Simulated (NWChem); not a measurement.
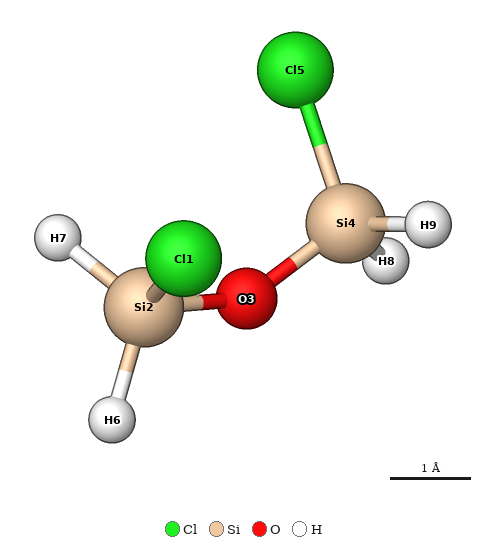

The structure as given in the input (ball-and-stick view, seen at a tilt; atoms are numbered from 1 in the order of the input). Bond lengths as drawn: Cl–Si 2.05 Å, H–Si 1.48 Å and O–Si 1.63 Å.

Energy and gradient calculation of Si2H4Cl2O (part 1 of 2)

System: Si2H4Cl2O.
Method: HF/def2-SVP, RHF (NWChem 7.3.0).

The geometry comes from this level: PBE0-D4/def2-TZVP.

Input:
```
start geom
memory 2200 mb

geometry units angstrom noautosym nocenter noautoz
Cl   -1.004200    0.084400    2.440800
Si   -1.222100    0.828000    0.544000
O    -0.390900   -0.093600   -0.510500
Si    1.023400   -0.860600   -0.762900
Cl    2.581200    0.356600   -0.224700
H    -2.650700    0.760000    0.181700
H    -0.698900    2.208800    0.541200
H     1.136100   -1.145300   -2.206300
H     1.099900   -2.080500    0.065700
end

basis spherical bse
* library def2-SVP
end

scf
thresh 1e-08
maxiter 80
end

task scf gradient
```

Machine: 1 thread of Intel Xeon (Granite Rapids), 16 GiB of memory available, shared host.

Launch command:
```bash
nwchem geom.nw > geom.out
```

What the program printed:
```
Northwest Computational Chemistry Package (NWChem) 7.3.0
             --------------------------------------------------------

           Job information
           ---------------

    nwchem branch   = 7.3.0
    use scalapack   = T
    input           = geom.nw
    prefix          = geom.
    data base       = ./geom.db
    status          = startup
    nproc           =        1

           Memory information
           ------------------

    heap     =     72089596 doubles =      550.0 Mbytes
    stack    =     72089601 doubles =      550.0 Mbytes
    global   =    144179200 doubles =     1100.0 Mbytes (distinct from heap & stack)
    total    =    288358397 doubles =     2200.0 Mbytes
    verify   = yes
    hardfail = no

           Directory information
           ---------------------

  0 permanent = .
  0 scratch   = .

                                NWChem Input Module
                                -------------------

 Scaling coordinates for geometry "geometry" by  1.889725989
 (inverse scale =  0.529177249)

                             Geometry "geometry" -> ""
                             -------------------------

 Output coordinates in angstroms (scale by  1.889725989 to convert to a.u.)

  No.       Tag          Charge          X              Y              Z
 ---- ---------------- ---------- -------------- -------------- --------------
    1 Cl                  17.0000    -1.00420000     0.08440000     2.44080000
    2 Si                  14.0000    -1.22210000     0.82800000     0.54400000
    3 O                    8.0000    -0.39090000    -0.09360000    -0.51050000
    4 Si                  14.0000     1.02340000    -0.86060000    -0.76290000
    5 Cl                  17.0000     2.58120000     0.35660000    -0.22470000
    6 H                    1.0000    -2.65070000     0.76000000     0.18170000
    7 H                    1.0000    -0.69890000     2.20880000     0.54120000
    8 H                    1.0000     1.13610000    -1.14530000    -2.20630000
    9 H                    1.0000     1.09990000    -2.08050000     0.06570000

      Atomic Mass
      -----------

      Cl                34.968850
      Si                27.976930
      O                 15.994910
      H                  1.007825

 Effective nuclear repulsion energy (a.u.)     431.3004113183

            Nuclear Dipole moment (a.u.)
            ----------------------------
        X                 Y               Z
 ---------------- ---------------- ----------------
    37.3908743004    11.4041183959    55.0050102400

            XYZ format geometry
            -------------------
     9
 geometry
 Cl                   -1.00420000     0.08440000     2.44080000
 Si                   -1.22210000     0.82800000     0.54400000
 O                    -0.39090000    -0.09360000    -0.51050000
 Si                    1.02340000    -0.86060000    -0.76290000
 Cl                    2.58120000     0.35660000    -0.22470000
 H                    -2.65070000     0.76000000     0.18170000
 H                    -0.69890000     2.20880000     0.54120000
 H                     1.13610000    -1.14530000    -2.20630000
 H                     1.09990000    -2.08050000     0.06570000

 ==============================================================================
                                internuclear distances
 ------------------------------------------------------------------------------
       center one      |      center two      | atomic units |  angstroms
 ------------------------------------------------------------------------------
    2 Si               |   1 Cl               |     3.87199  |     2.04897
    3 O                |   2 Si               |     3.07753  |     1.62856
    4 Si               |   3 O                |     3.07755  |     1.62857
    5 Cl               |   4 Si               |     3.87185  |     2.04890
    6 H                |   2 Si               |     2.78809  |     1.47539
    7 H                |   2 Si               |     2.79037  |     1.47660
    8 H                |   4 Si               |     2.78833  |     1.47552
    9 H                |   4 Si               |     2.79052  |     1.47668
 ------------------------------------------------------------------------------
                         number of included internuclear distances:          8
 ==============================================================================

 ==============================================================================
                                 internuclear angles
 ------------------------------------------------------------------------------
        center 1       |       center 2       |       center 3       |  degrees
 ------------------------------------------------------------------------------
    1 Cl               |   2 Si               |   3 O                |   109.86
    1 Cl               |   2 Si               |   6 H                |   108.27
    1 Cl               |   2 Si               |   7 H                |   107.66
    3 O                |   2 Si               |   6 H                |   108.01
    3 O                |   2 Si               |   7 H                |   110.31
    6 H                |   2 Si               |   7 H                |   112.69
    2 Si               |   3 O                |   4 Si               |   144.11
    3 O                |   4 Si               |   5 Cl               |   109.86
    3 O                |   4 Si               |   8 H                |   107.99
    3 O                |   4 Si               |   9 H                |   110.31
    5 Cl               |   4 Si               |   8 H                |   108.27
    5 Cl               |   4 Si               |   9 H                |   107.70
    8 H                |   4 Si               |   9 H                |   112.68
 ------------------------------------------------------------------------------
                            number of included internuclear angles:         13
 ==============================================================================

 Summary of "ao basis" -> "" (spherical)
 ------------------------------------------------------------------------------
       Tag                 Description            Shells   Functions and Types
 ---------------- ------------------------------  ------  ---------------------
 *                          def2-SVP                  on all atoms

                      Basis "ao basis" -> "ao basis" (spherical)
                      -----
  [basis functions not shown]

 Summary of "ao basis" -> "ao basis" (spherical)
 ------------------------------------------------------------------------------
       Tag                 Description            Shells   Functions and Types
 ---------------- ------------------------------  ------  ---------------------
 Cl                         def2-SVP                 8       18   4s3p1d
 Si                         def2-SVP                 8       18   4s3p1d
 O                          def2-SVP                 6       14   3s2p1d
 H                          def2-SVP                 3        5   2s1p

                                 NWChem SCF Module
                                 -----------------

  ao basis        = "ao basis"
  functions       =   106
  atoms           =     9
  closed shells   =    37
  open shells     =     0
  charge          =   0.00
  wavefunction    = RHF
  input vectors   = atomic
  output vectors  = ./geom.movecs
  use symmetry    = F
  symmetry adapt  = F

 Summary of "ao basis" -> "ao basis" (spherical)
 ------------------------------------------------------------------------------
       Tag                 Description            Shells   Functions and Types
 ---------------- ------------------------------  ------  ---------------------
 Cl                         def2-SVP                 8       18   4s3p1d
 Si                         def2-SVP                 8       18   4s3p1d
 O                          def2-SVP                 6       14   3s2p1d
 H                          def2-SVP                 3        5   2s1p

 Forming initial guess at       0.0s

      Superposition of Atomic Density Guess
      -------------------------------------

 Sum of atomic energies:       -1572.81239697

      Non-variational initial energy
      ------------------------------

 Total energy =   -1574.302259
 1-e energy   =   -3036.073720
 2-e energy   =    1030.471050
 HOMO         =      -0.372810
 LUMO         =       0.061785

 Starting SCF solution at       0.3s

 ----------------------------------------------
         Quadratically convergent ROHF

 Convergence threshold     :          1.000E-08
 Maximum no. of iterations :           80
 Final Fock-matrix accuracy:          1.000E-10
 ----------------------------------------------

              iter       energy          gnorm     gmax       time
             ----- ------------------- --------- --------- --------
                 1    -1573.6442508172  1.06D+00  1.81D-01      1.0
                 2    -1573.7148667402  2.89D-01  7.02D-02      2.3
                 3    -1573.7231997953  1.51D-02  3.11D-03      3.9
                 4    -1573.7232269358  1.18D-04  2.11D-05      6.3
                 5    -1573.7232269375  7.15D-09  1.23D-09     10.5

       Final RHF  results
       ------------------

         Total SCF energy =  -1573.723226937516
      One-electron energy =  -3037.596893883004
      Two-electron energy =   1032.573255627234
 Nuclear repulsion energy =    431.300411318254

        Time for solution =     10.2s

             Final eigenvalues
             -----------------

              1
    1 -104.7912
    2 -104.7912
    3  -68.8374
    4  -68.8374
    5  -20.5793
    6  -10.5561
    7  -10.5561
    8   -8.0306
    9   -8.0306
   10   -8.0281
   11   -8.0281
   12   -8.0280
   13   -8.0280
   14   -6.2001
   15   -6.2001
   16   -4.3122
   17   -4.3121
   18   -4.3109
   19   -4.3109
   20   -4.3096
   21   -4.3096
   22   -1.3555
   23   -1.1025
   24   -1.1004
   25   -0.8109
   26   -0.6865
   27   -0.6266
   28   -0.6224
   29   -0.6144
   30   -0.5342
   31   -0.5321
   32   -0.5060
   33   -0.4983
   34   -0.4762
   35   -0.4694
   36   -0.4522
   37   -0.4501
   38    0.1506
   39    0.1731
   40    0.1750
   41    0.1897
   42    0.2154
   43    0.2227
   44    0.2441
   45    0.2607
   46    0.2854
   47    0.3765

                       ROHF Final Molecular Orbital Analysis
                       -------------------------------------

 Vector   22  Occ=2.000000D+00  E=-1.355491D+00
              MO Center= -3.4D-01, -7.9D-02, -4.4D-01, r^2= 5.9D-01
   Bfn.  Coefficient  Atom+Function         Bfn.  Coefficient  Atom+Function
  ----- ------------  ---------------      ----- ------------  ---------------
    38      0.555348  3 O  s                 39      0.391431  3 O  s
    37      0.283982  3 O  s

 Vector   23  Occ=2.000000D+00  E=-1.102516D+00
              MO Center=  7.1D-01,  2.0D-01,  9.6D-01, r^2= 5.5D+00
   Bfn.  Coefficient  Atom+Function         Bfn.  Coefficient  Atom+Function
  ----- ------------  ---------------      ----- ------------  ---------------
    71     -0.479366  5 Cl s                  3      0.475197  1 Cl s
    70      0.362037  5 Cl s                  2     -0.358900  1 Cl s
    72     -0.291071  5 Cl s                  4      0.288609  1 Cl s

 Vector   24  Occ=2.000000D+00  E=-1.100413D+00
              MO Center=  6.8D-01,  2.0D-01,  9.9D-01, r^2= 5.5D+00
   Bfn.  Coefficient  Atom+Function         Bfn.  Coefficient  Atom+Function
  ----- ------------  ---------------      ----- ------------  ---------------
     3      0.482917  1 Cl s                 71      0.478785  5 Cl s
     2     -0.363643  1 Cl s                 70     -0.360520  5 Cl s
     4      0.286684  1 Cl s                 72      0.284163  5 Cl s

 Vector   25  Occ=2.000000D+00  E=-8.109034D-01
              MO Center= -2.4D-01, -5.3D-02, -3.0D-01, r^2= 2.6D+00
   Bfn.  Coefficient  Atom+Function         Bfn.  Coefficient  Atom+Function
  ----- ------------  ---------------      ----- ------------  ---------------
    21      0.351963  2 Si s                 53     -0.351915  4 Si s
    40     -0.294126  3 O  px                41      0.228906  3 O  py
    20      0.224479  2 Si s                 52     -0.224448  4 Si s
    43     -0.172200  3 O  px                42      0.169684  3 O  pz

 Vector   26  Occ=2.000000D+00  E=-6.865395D-01
              MO Center=  1.0D-01,  3.7D-02,  1.7D-01, r^2= 6.1D+00
   Bfn.  Coefficient  Atom+Function         Bfn.  Coefficient  Atom+Function
  ----- ------------  ---------------      ----- ------------  ---------------
    21      0.359196  2 Si s                 53      0.359202  4 Si s
    20      0.218124  2 Si s                 52      0.218131  4 Si s
    92      0.155170  7 H  s                102      0.155222  9 H  s

 Vector   27  Occ=2.000000D+00  E=-6.265764D-01
              MO Center= -8.5D-02, -1.1D-02, -8.8D-02, r^2= 3.6D+00
   Bfn.  Coefficient  Atom+Function         Bfn.  Coefficient  Atom+Function
  ----- ------------  ---------------      ----- ------------  ---------------
    40      0.294629  3 O  px                42     -0.240622  3 O  pz
    43      0.201939  3 O  px                45     -0.170320  3 O  pz
    92      0.170556  7 H  s                102     -0.170495  9 H  s
    27      0.158244  2 Si py

 Vector   28  Occ=2.000000D+00  E=-6.223501D-01
              MO Center= -3.6D-01, -8.4D-02, -4.6D-01, r^2= 2.6D+00
   Bfn.  Coefficient  Atom+Function         Bfn.  Coefficient  Atom+Function
  ----- ------------  ---------------      ----- ------------  ---------------
    42      0.368464  3 O  pz                45      0.286448  3 O  pz
    40      0.268786  3 O  px                43      0.208961  3 O  px

 Vector   29  Occ=2.000000D+00  E=-6.143961D-01
              MO Center= -1.7D-02,  5.3D-03,  9.3D-04, r^2= 4.2D+00
   Bfn.  Coefficient  Atom+Function         Bfn.  Coefficient  Atom+Function
  ----- ------------  ---------------      ----- ------------  ---------------
    41      0.408741  3 O  py                44      0.300136  3 O  py
    13      0.176260  1 Cl pz
```

Cost: the NWChem run behind this (9 atoms in its input) took 14 s of wall time on one thread of Intel Xeon 6975P-C (Granite Rapids). The machine was shared with other jobs, which can slow a run.
